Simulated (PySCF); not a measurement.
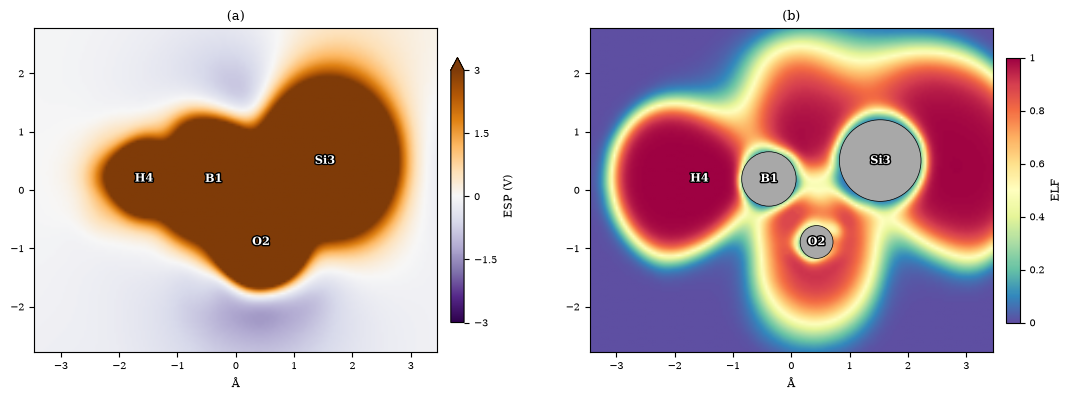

The picture shows: BHOSi (SMILES B1O[Si]1). (a) electrostatic potential; (b) ELF on the molecular plane. Grey discs cover the atomic cores in the ELF map.

Geometry: PBE0-D3(BJ)/pcseg-1.

Level of theory: Gaussian-basis quantum chemistry of an isolated molecule with PySCF, energy and nuclear gradient, functional PBE0 (PySCF).

```yaml
atoms:
  - { symbol: B, position_ang: [0.3405, -0.1523, -0.5439] }
  - { symbol: O, position_ang: [1.0007, -0.0402, -1.7223] }
  - { symbol: Si, position_ang: [0.6221, -1.7653, -1.5743] }
  - { symbol: H, position_ang: [0.0729, 0.7234, 0.2260] }
```

Describe what can be read from this map.

- The plane passes through B, O, Si and H nuclei.
- B–O (1.36 Å): the ELF peaks at about 0.90 between the atoms; a short, strongly polar bond.
- Si–O (1.77 Å): the ELF peaks at about 0.85 between the atoms, as expected for a shared but strongly polarised pair.
- Si–B (1.93 Å): the ELF peaks at about 0.65 between the atoms.
- B–H (1.20 Å): the ELF climbs to about 1 towards the hydrogen, as it does in any bond to H (a covalent bond by its length).
- The ELF also peaks beside O2 and Si3, away from the bonds: lone-pair regions.
- Outside the dense part of the molecule the potential is most negative (−1.4 V) near O2.

Timing: the PySCF run behind this (4 atoms in its input) took 10 s (wall time) on 2 threads of Intel Xeon Platinum 8488C (Sapphire Rapids). The host was shared, so the time is rough.
